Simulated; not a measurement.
# Zr2CO2 MXene, 4 layers (80 atoms): cost and accuracy of settings, part 2 of 3

Aim: see how far forces, energy and gap of Zr2CO2 MXene, 4 layers (80 atoms) move when the settings change, and what each change costs. A setting counts as converged where the r.m.s. difference of forces stays under 1 % of the r.m.s. force.

Kohn-Sham DFT, PBE+D3(BJ), PAW (set soft_2), plane waves.

The cell: 16 C, 32 Zr and 32 O. The cell is under 6 Å thick along two periodic directions.

So far. Step 3 (Dispersion D4): Forces differ from the reference by 20 meV/Å r.m.s., 4.7 % of their size. Step 4 (Functional BLYP+D3(BJ)): Forces differ from the reference by 97 meV/Å r.m.s., 23 % of their size; the gap by +0.058 eV.

## 5. Γ point alone

Γ alone is the cheapest sampling; it is sound only if the cell is large enough.

This step: Kohn-Sham DFT, PBE+D3(BJ), PAW (set soft_2), plane waves.

The input, input.yaml:

```yaml
crystal:
  lattice:
    - [6.7524, 0.0, 0.0]
    - [-3.3762, 5.84775, 0.0]
    - [0.0, 0.0, 40.78]
  atoms:
    [... the 80 atom lines of step 2 ...]
kpoints:
  mp_grid: { grid: [1, 1, 1] }
hamiltonian:
  xc: pbe
  dispersion: d3bj
scf:
  occupations: { method: fermi_dirac, width: 0.025 }
output:
  forces: true
  populations: true
  dos:
    method: { smearing: { sigma: 0.08 } }
    de: 0.1
    projected:
      site_lists:
        C: [C]
        O: [O]
        Zr: [Zr]
        layer_1: [0, 1, 2, 3, 4, 5, 6, 7, 8, 9, 10, 11, 12, 13, 14, 15, 16, 17, 18, 19]
        layer_2: [20, 21, 22, 23, 24, 25, 26, 27, 28, 29, 30, 31, 32, 33, 34, 35, 36, 37, 38, 39]
        layer_3: [40, 41, 42, 43, 44, 45, 46, 47, 48, 49, 50, 51, 52, 53, 54, 55, 56, 57, 58, 59]
        layer_4: [60, 61, 62, 63, 64, 65, 66, 67, 68, 69, 70, 71, 72, 73, 74, 75, 76, 77, 78, 79]
  eigenvalues: true
```

Command:

```sh
> dft run input.yaml --threads 4 --pin off --max-ram 8192MiB --backend cpu --events-out ev --progress --plain --runs-dir out
```

Numbers of over 12 decimals in the logs are rounded to 6 here.

What it wrote:

```text
[...]
Crystal: 80 atoms, lattice volume = 1610.253 Å³
Basis set: ecut = 420 eV, 31517 PW (Γ), exchange–correlation on 96×96×576 points (8 copies of the dense FFT grid, shifted against one another)
Bands: 400, of which v1, the nominal top of the filled ones, is band 320 counted from 1 (319 counted from 0)
Symmetry: 1 space group operations
[...]
k-points: 1
[...]
SCF iter   1: F=—  HF=-156155.116057 eV  |F-HF|=—  |Δ(HF+E_count)|=         —  Δρ=1.74e-2  dr2=8.23e0  ethr=1.77e-3  ⟨swp⟩=7.0  Hψ=1628  notcnv=0  defer=16
[...]
SCF iter  12: F=-156153.334113 eV  HF=-156153.334113 eV  |F-HF|=4.26e-8  |Δ(HF+E_count)|=   7.44e-8  Δρ=1.54e-6  dr2=9.64e-8  ethr=1.56e-11  ⟨swp⟩=12.0  Hψ=2098  notcnv=0
SCF 1 converged in 12 iterations: F = -156153.334113 eV  dr2 = 9.64e-8
[...]
SCF converged after 12 iterations
Free energy (F): -156153.334113 eV
[...]
Internal energy: -156153.333972 eV  (E = F + TS)
E sigma→0 (E₀):  -156153.334042 eV
Entropy (-TS):   -0.000141 eV (-0.002 meV/atom)
Fermi energy:    6.568590 eV
[...]
--- Forces (eV/Å), atoms counted from 1 ---
  atom   1  C     -0.01564646    -0.16016225    -0.17790270
  atom   2  Zr     0.10892719     0.13578918     0.40000980
  atom   3  Zr    -0.16801453     0.27411328    -0.15544868
  atom   4  O     -0.00064994     0.09869275    -0.35275543
  atom   5  O     -0.09251309    -0.24089268     0.47995965
  atom   6  C     -0.20703749    -0.19454559    -0.18949277
  atom   7  Zr    -0.09023997     0.03052490     0.53857705
  atom   8  Zr     0.13615302    -0.11278551    -0.03161205
  atom   9  O      0.07982531    -0.06145974    -0.37717464
  atom  10  O      0.13474278    -0.04280900     0.36408778
  atom  11  C      0.25120284     0.37052050    -0.25679349
  atom  12  Zr    -0.14060423     0.11815588     0.55598823
  atom  13  Zr    -0.08008346     0.09825172    -0.26660414
  atom  14  O     -0.02702354    -0.06905022    -0.49082827
[...]
atom  79  O     -0.06187353    -0.10177540    -0.39703683
  atom  80  O      0.12783951    -0.05555637     0.59365103
  max |Σ_I F_I| component: 2.31e-4 eV/Å
--- Band table (eV) ---
[...]
--- Löwdin populations: 80 sites ---
  site symbol       q [e]
     0      C      5.1104
     1     Zr     10.6144
     2     Zr     10.6166
[...]
79      O      6.7188
  spilling = 0.005419 (of n_electrons = 640.000000)
```

Elapsed: 24 s, on 4 threads of Arm Neoverse V2, shared host; peak memory 2.1 GiB; 94 s of CPU time.

Forces differ from the reference by 177 meV/Å r.m.s., 42 % of their size, far over a tolerance of 1 %; the energy by +224 meV/atom and the gap by -0.28 eV. The setting is coarser than the default on purpose.

## 6. Cutoff 300 eV

The basis is cut, and this run measures the price in accuracy. It goes from 420 to 300 eV.

input.yaml: that of step 5 with these lines changed.

```diff
@@ -8,3 +8,3 @@
 kpoints:
-  mp_grid: { grid: [1, 1, 1] }
+  mp_grid: { grid: [2, 2, 1] }
 hamiltonian:
@@ -30 +30,3 @@
   eigenvalues: true
+basis:
+  ecutwfc: "300 eV"
```

What it wrote:

```text
Warning: basis.ecutwfc = 300 eV is below the records' recommended 420 eV, and the density's cutoff is lower with it unless basis.ecutrho_ratio is high enough to keep the records' density cutoff: compare with a run at a higher cutoff
[...]
Crystal: 80 atoms, lattice volume = 1610.253 Å³
Basis set: ecut = 300 eV, 19087 PW (Γ), exchange–correlation on 80×80×480 points (8 copies of the dense FFT grid, shifted against one another)
Bands: 400, of which v1, the nominal top of the filled ones, is band 320 counted from 1 (319 counted from 0)
Symmetry: 1 space group operations
[...]
k-points: 4
[...]
SCF iter   1: F=—  HF=-156153.349085 eV  |F-HF|=—  |Δ(HF+E_count)|=         —  Δρ=1.36e-2  dr2=1.53e0  ethr=1.77e-3  ⟨swp⟩=5.2  Hψ=5963  notcnv=0  defer=156
[...]
SCF iter  12: F=-156153.296985 eV  HF=-156153.296985 eV  |F-HF|=8.26e-8  |Δ(HF+E_count)|=   6.84e-9  Δρ=2.14e-6  dr2=9.86e-8  ethr=1.56e-11  ⟨swp⟩=4.2  Hψ=4148  notcnv=0
SCF 1 converged in 12 iterations: F = -156153.296985 eV  dr2 = 9.86e-8
[...]
SCF converged after 12 iterations
Free energy (F): -156153.296985 eV
[...]
Internal energy: -156153.296985 eV  (E = F + TS)
E sigma→0 (E₀):  -156153.296985 eV
Entropy (-TS):   -0.000000 eV (-0.000 meV/atom)
Fermi energy:    6.412066 eV
[...]
--- Forces (eV/Å), atoms counted from 1 ---
  atom   1  C     -0.24376195    -0.04345261    -0.20404793
  atom   2  Zr     0.15429432     0.03388349     0.76579927
  atom   3  Zr    -0.10755826     0.35462213    -0.61595908
  atom   4  O     -0.04019010     0.09299666    -0.39635439
  atom   5  O     -0.12677027    -0.20786250     0.52787844
  atom   6  C     -0.23811846    -0.15255880    -0.19876206
  atom   7  Zr     0.07707408    -0.06517624     1.07649315
  atom   8  Zr     0.20192199    -0.06294931    -0.46573850
  atom   9  O     -0.00747084    -0.01595424    -0.42914251
  atom  10  O      0.14583999    -0.05437830     0.51130700
  atom  11  C      0.12136122     0.38318497    -0.27759082
  atom  12  Zr    -0.09037879     0.03778400     0.96764755
  atom  13  Zr     0.06003213     0.02184540    -0.55397306
  atom  14  O     -0.02261205    -0.04581534    -0.51812459
[...]
atom  79  O     -0.07319304    -0.12356300    -0.48079376
  atom  80  O      0.07158500    -0.00039353     0.63077173
  max |Σ_I F_I| component: 3.37e-4 eV/Å
--- Band table (eV) ---
[...]
--- Löwdin populations: 80 sites ---
  site symbol       q [e]
     0      C      4.9254
     1     Zr     10.7963
     2     Zr     10.7989
[...]
79      O      6.6617
  spilling = 0.003814 (of n_electrons = 640.000000)
```

The job ended after 76 s (4 threads; peak memory 6.2 GiB; 5 min of CPU time).

The program notes that the cutoff lies under the one recommended for these potentials.

Forces differ from the reference by 29 meV/Å r.m.s., 7.0 % of their size, far over a tolerance of 1 %; the energy by +225 meV/atom and the gap by +0.0062 eV. The setting is coarser than the default on purpose.

## 7. All settings compared

Each row is set against the plane-wave reference (Kohn-Sham DFT, PBE+D3(BJ), PAW (set soft_2), plane waves; r.m.s. force component 0.417 eV/Å). Energies are set beside the reference only for runs with its functional, potentials and electron count. Times are for 4 threads of Arm Neoverse V2, shared host. The reference's time includes Bader charges, ELF and grids, which some other runs skip.

| run | Δ force, r.m.s. (meV/Å) | share of r.m.s. force (%) | Δ energy (meV/atom) | Δ gap (eV) | cycles | time | host memory (GiB) |
| --- | --- | --- | --- | --- | --- | --- | --- |
| reference | - | - | - | - | 12 | 4.7 min | 6.6 |
| dispersion D4 | 19.8 | 4.74 | - | 0 | 12 | 2.1 min | 6.6 |
| functional BLYP+D3(BJ) | 97.2 | 23.3 | - | 0.0581 | 12 | 2 min | 6.5 |
| Γ point alone | 177 | 42.4 | 224 | -0.280 | 12 | 24 s | 2.1 |
| cutoff 300 eV | 29.4 | 7.05 | 225 | 0.0062 | 12 | 76 s | 6.2 |

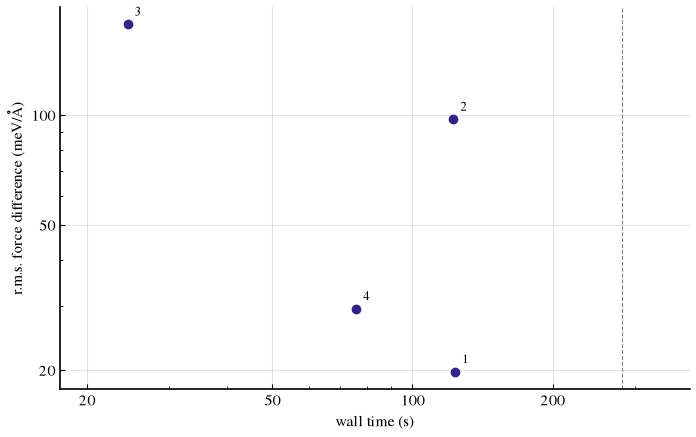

Force difference from the reference against wall time; the dashed line marks the reference's time. Points: 1 dispersion D4; 2 functional BLYP+D3(BJ); 3 Γ point alone; 4 cutoff 300 eV.

## 8. The reference in detail

With the settings judged, the reference run is read for its physics.

Length of the force by element:

| element | coordination | atoms | mean length of the force (eV/Å) | spread | least | most |
| --- | --- | --- | --- | --- | --- | --- |
| C | all | 16 | 0.212 | 0.109 | 0.0621 | 0.479 |
| O | all | 32 | 0.627 | 0.117 | 0.387 | 0.837 |
| Zr | all | 32 | 0.900 | 0.248 | 0.481 | 1.35 |

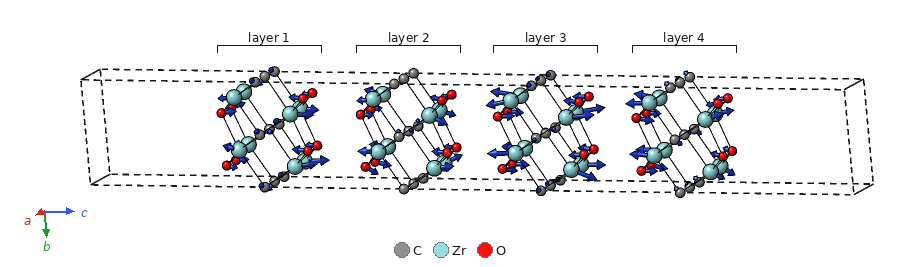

Forces as arrows; the longest in the cell is 1.35 eV/Å. Some periodic images of atoms are drawn too.

Löwdin charges by element (they lack the spilled electrons, 0.033 e an atom on average):

| element | coordination | atoms | mean charge (e) | spread | least | most |
| --- | --- | --- | --- | --- | --- | --- |
| C | all | 16 | -0.926 | 0.001 | -0.927 | -0.924 |
| O | all | 32 | -0.653 | 0.0032 | -0.66 | -0.645 |
| Zr | all | 32 | 1.20 | 0.0044 | 1.19 | 1.21 |

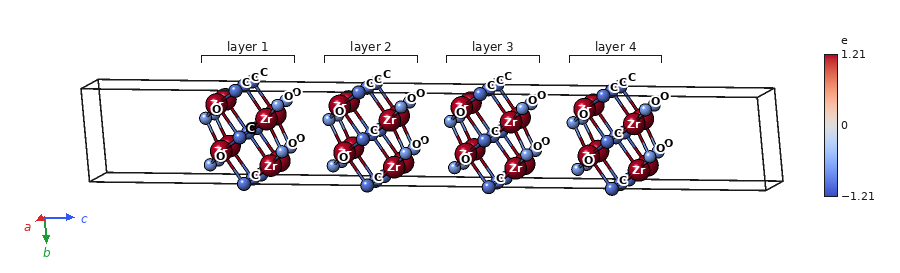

Atoms coloured by Löwdin charge. Some periodic images of atoms are drawn too.

By region:

| region | atoms | mean length of the force (eV/Å) |
| --- | --- | --- |
| layer 1 | 20 | 0.614 |
| layer 2 | 20 | 0.551 |
| layer 3 | 20 | 0.802 |
| layer 4 | 20 | 0.646 |

Bader charges by element:

| element | coordination | atoms | mean Bader charge (e) | spread | least | most |
| --- | --- | --- | --- | --- | --- | --- |
| C | all | 16 | -2.01 | 0.0035 | -2.01 | -2.00 |
| O | all | 32 | -1.27 | 0.0022 | -1.28 | -1.27 |
| Zr | all | 32 | 2.27 | 0.0043 | 2.27 | 2.28 |

States in the cell by windows of 1 eV, zero at the Fermi level; the larger projections on atomic orbitals stand beside the total:

| from (eV) | to (eV) | total | Zr d | O p | layer 4 | layer 3 | layer 1 | layer 2 |
| --- | --- | --- | --- | --- | --- | --- | --- | --- |
| -14 | -11 | 0.0 | 0.0 | 0.0 | 0.0 | 0.0 | 0.0 | 0.0 |
| -11 | -10 | 0.6 | 0.0 | 0.0 | 0.3 | 0.3 | 0.0 | 0.0 |
| -10 | -9 | 31.4 | 6.7 | 0.4 | 7.7 | 7.6 | 7.9 | 8.0 |
| -9 | -6 | 0.0 | 0.0 | 0.0 | 0.0 | 0.0 | 0.0 | 0.0 |
| -6 | -5 | 28.5 | 8.1 | 15.5 | 8.0 | 7.5 | 6.5 | 6.4 |
| -5 | -4 | 122.4 | 28.3 | 82.3 | 30.2 | 30.6 | 30.5 | 30.5 |
| -4 | -3 | 42.8 | 5.0 | 31.9 | 10.2 | 10.2 | 10.9 | 10.9 |
| -3 | -2 | 46.1 | 13.0 | 12.1 | 12.0 | 11.8 | 11.2 | 10.5 |
| -2 | -1 | 44.2 | 9.7 | 10.9 | 10.0 | 10.3 | 11.2 | 12.1 |
| -1 | 0 | 4.0 | 0.5 | 1.1 | 1.0 | 1.0 | 1.0 | 1.0 |
| 0 | 1 | 16.6 | 11.9 | 3.7 | 4.4 | 4.3 | 4.1 | 3.4 |
| 1 | 2 | 19.4 | 15.8 | 2.1 | 4.4 | 4.5 | 4.6 | 5.4 |
| 2 | 3 | 50.8 | 41.6 | 3.3 | 13.7 | 12.6 | 12.5 | 11.2 |

The curve was stored every 0.10 eV, coarse against its broadening of 0.08 eV, so these counts are rough.

Between -26 and -14 eV lie 64 more states.

The stored curve holds about 384 of the 640 electrons; the rest, give or take the few that broadening carries across the Fermi level, lie in deeper levels below its range.

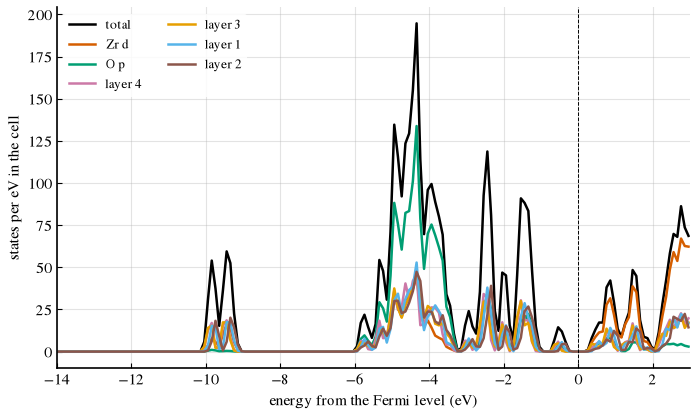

Total and projected density of states, with the broadening of the input.

The levels nearest the highest filled one (over half full), pooled over k-points and spins:

| level less the highest filled one (eV) | occupation |
| --- | --- |
| -0.187 | 2 |
| -0.167 | 2 |
| -0.0986 | 2 |
| -0.0765 | 2 |
| -0.0181 | 2 |
| 0 | 2 |
| 0.745 | 0 |
| 0.783 | 0 |
| 0.796 | 0 |
| 0.881 | 0 |
| 0.905 | 0 |
| 0.918 | 0 |

Planar average of the electrostatic potential energy along the normal, with the Fermi level as zero, after a running mean with a triangular window 4 Å wide at its base:

| height (Å) | potential energy (eV) |
| --- | --- |
| 0.0 | 5.04 |
| 1.6 | 5.05 |
| 3.3 | 5.06 |
| 4.8 | 4.72 |
| 6.5 | -2.68 |
| 8.1 | -10.01 |
| 9.8 | -9.44 |
| 11.3 | -7.59 |
| 13.0 | 0.76 |
| 14.6 | -6.91 |
| 16.3 | -9.31 |
| 17.8 | -9.93 |
| 19.5 | -2.78 |
| 21.1 | -1.82 |
| 22.8 | -10.05 |
| 24.4 | -9.52 |
| 26.1 | -7.75 |
| 27.6 | 0.64 |
| 29.3 | -6.80 |
| 30.9 | -9.66 |
| 32.6 | -10.11 |
| 34.1 | -3.75 |
| 35.8 | 4.46 |
| 37.4 | 5.01 |
| 39.1 | 5.02 |
| 40.6 | 5.04 |

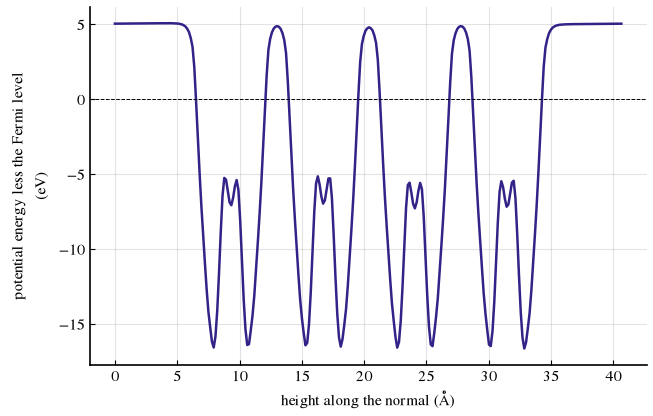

Planar average of the electrostatic potential energy; the dashed line is the Fermi level.

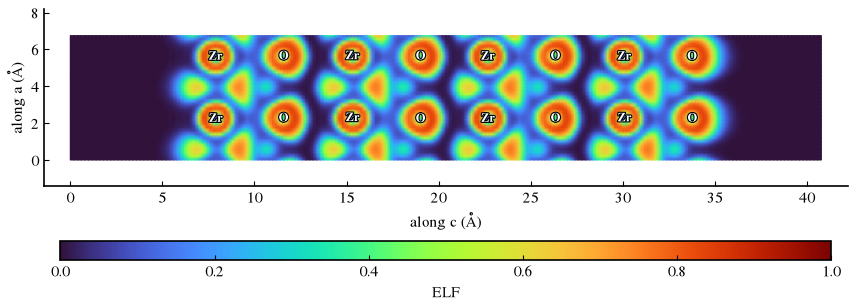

ELF in the ca plane at fractional y = 0.164, with atoms of Zr and O within 0.2 Å of it. It is the smooth field of the valence electrons, not physical close to the nuclei.

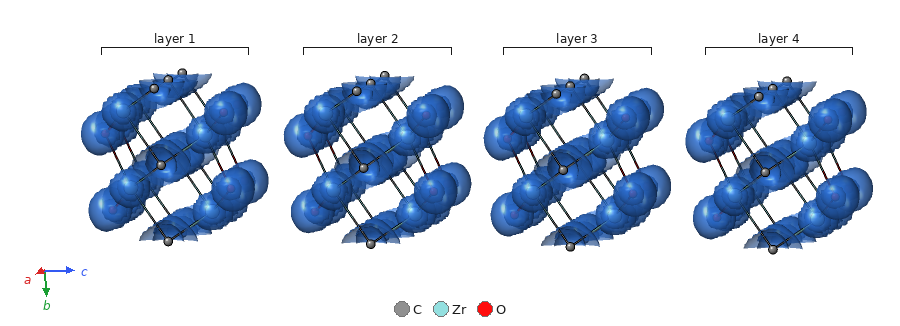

Surface of ELF = 0.76.

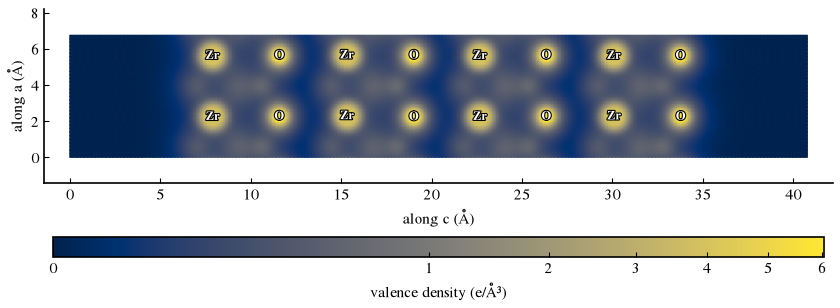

Valence density in the ca plane at fractional y = 0.164, with atoms of Zr and O within 0.2 Å of it. It is the smooth field of the valence electrons, not physical close to the nuclei. The colour scale is stretched toward low values.

Mean Löwdin charges: C -0.93, O -0.65, Zr +1.20 e (they miss 0.41 % of the electrons, so they add up to more than the cell's charge). Mean Bader charges: C -2.01, O -1.27, Zr +2.27 e. The potential stands 5.39 eV above the highest filled level over the upper face and 5.43 eV under the lower one, a reading of the ionisation potential at this level on the run's k-points, but a rough one: there is no dipole correction, and the values are taken inside the vacuum, not at the faces.

[end of part 2 of 3]

[Logs are printed without paths, hosts, clocks, repeated set-up lines and the standing remarks that a program may print on its own settings, such as how far it seeks lower states.]

[Hosts, paths, dates, database ids (printed as entryN), source tags and the programs' standing remarks are cut or masked in the printed files.]
